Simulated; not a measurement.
C₂H₃NSe

```xyz
7

C    -0.8680    0.5079   -0.5955
N     0.0936    0.9509    0.1105
C     0.7105   -0.3058    0.4719
Se   -0.6382   -1.3787   -0.5458
H    -1.6304    1.0966   -1.0991
H     0.6771   -0.5132    1.5410
H     1.7166   -0.4257    0.0714
```

Geometry: PBE0-D4/def2-TZVP.

Theory: RKS PBE0-D4/def2-TZVPP.

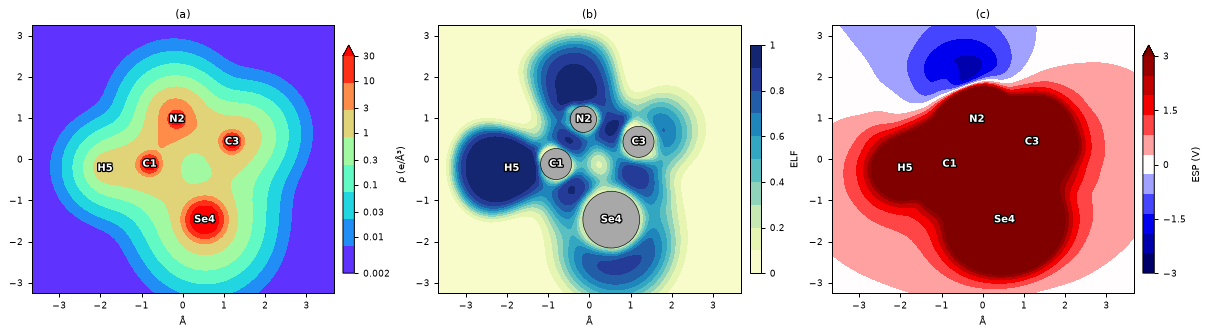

Figure 1. (a) total electron density; (b) electron localisation function; (c) electrostatic potential on the plane of atoms N2, C1 and H5. Grey discs cover the atomic cores in the ELF map.

Q: Interpret the plot.

A:
- The plane passes through C, N, Se and H nuclei.
- C–N (1.27 Å): ρ at the midpoint is about 2.9 e/Å³; the ELF peaks at about 0.90 between the atoms (localised, covalent bonding).
- C–Se (1.90 Å): ρ at the midpoint is about 1.1 e/Å³; the ELF peaks at about 0.90 between the atoms: a covalent bond.
- C–H (1.09 Å): ρ is about 2.1 e/Å³ halfway; the ELF climbs to about 1 towards the hydrogen, as it does in any bond to H; a covalent bond by its length.
- C–N (1.45 Å): ρ at the midpoint is about 2 e/Å³; the ELF peaks at about 0.95 between the atoms (a shared electron pair).
- C–Se (2.00 Å): ρ is about 0.92 e/Å³ halfway; the ELF peaks at about 0.85 between the atoms (localised, covalent bonding).
- The ELF also peaks beside Se4 and N2, away from the bonds: lone-pair regions.
- In this plane, outside the dense part of the molecule, the potential is most negative (−2.2 V) near N2.

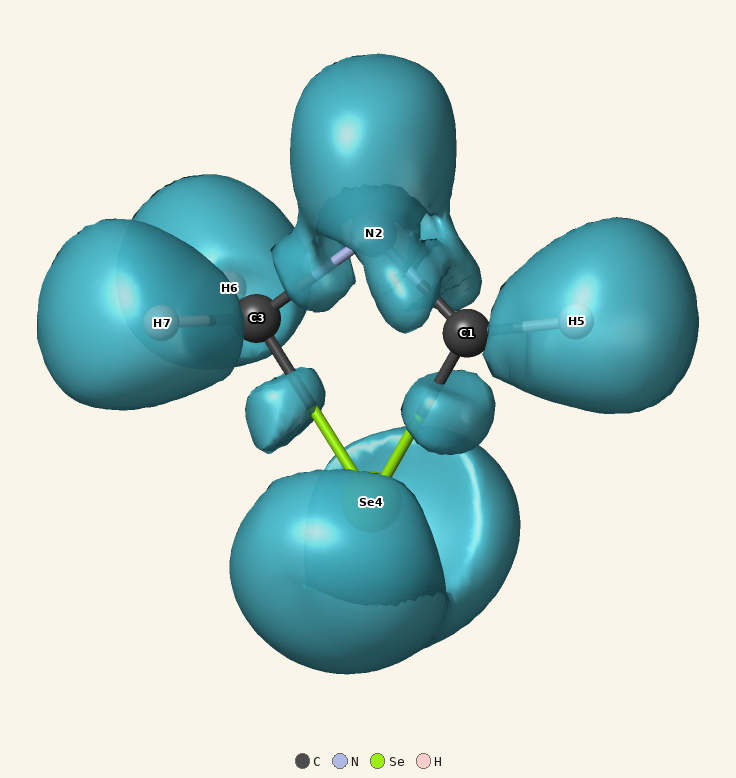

Figure 2. Isosurface of the electron localisation function at 0.75 (cyan), seen at an oblique angle. Only the valence region is drawn (cores and ρ < 0.01 e/Å³ removed).

Q: Where are the electrons localised?

A: The surface consists of two regions between bonded C–Se atoms (shared pairs), three regions around hydrogen nuclei, one region on N in which the atom's valence shell and bonds are merged and one region wrapped around Se (its valence shell).

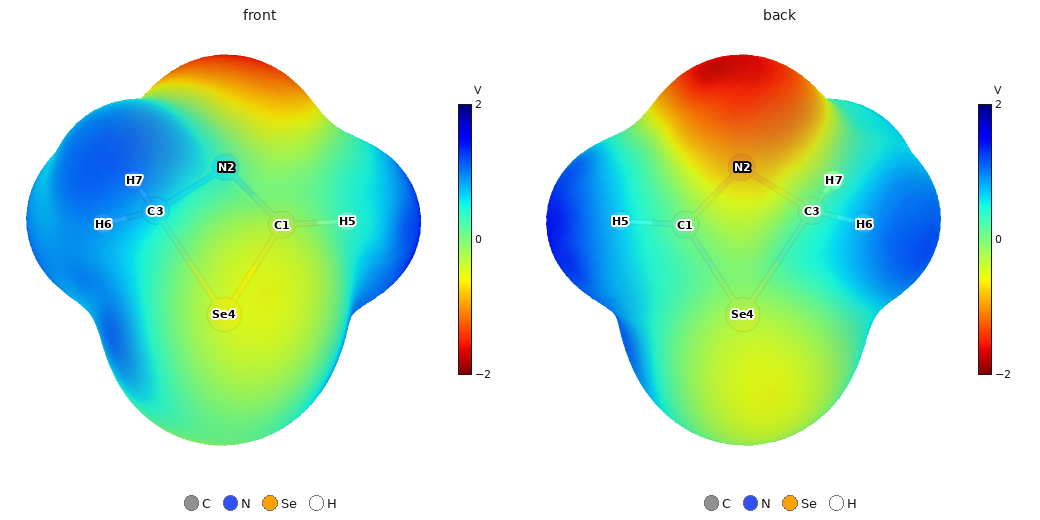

Figure 3. The molecular electrostatic potential painted on the density surface at 0.002 e/bohr³, seen from the front and from behind; the colour scale runs from red (negative) to blue (positive).

Q: Describe the electrostatic potential map.

A: The most negative region (about −1.7 V) lies over N2, the most positive (about +1.4 V) over H5. N2 is a likely acceptor of a hydrogen bond.

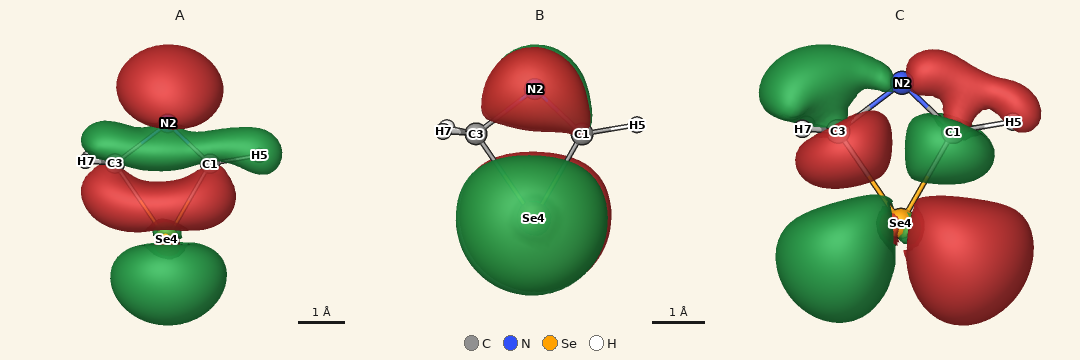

Figure 4. Three frontier orbitals at ±0.08 Å⁻³ᐟ² (green and red are the two phases), in no order.

Q: Which picture is the HOMO−1, the HOMO and the LUMO?

A: A is the HOMO−1 (−7.52 eV). It lies mainly on N2 (about 50 %), Se4 (about 30 %), C3 (about 10 %) and C1 (about 10 %). B is the HOMO (−6.88 eV). Its weight (Hirshfeld) is mainly on Se4 (about 75 %) and N2 (about 15 %); largely a lone pair of Se4. C is the LUMO (−1.12 eV). Its weight (Hirshfeld) is mainly on Se4 (about 60 %), C3 (about 20 %) and C1 (about 10 %).

Q: What is the HOMO–LUMO gap?

A: 5.76 eV between the orbital energies.

The PBE0-D4/def2-TZVPP single point behind this (7 atoms in its input) needed 2.6 s (wall time) on 2 threads of Arm Neoverse V2. Command: `dft run in.yaml --threads 2 --pin off --events-out ev --progress --plain --max-ram 4352MiB`. The host was shared, so the time is rough. The program was a development build.
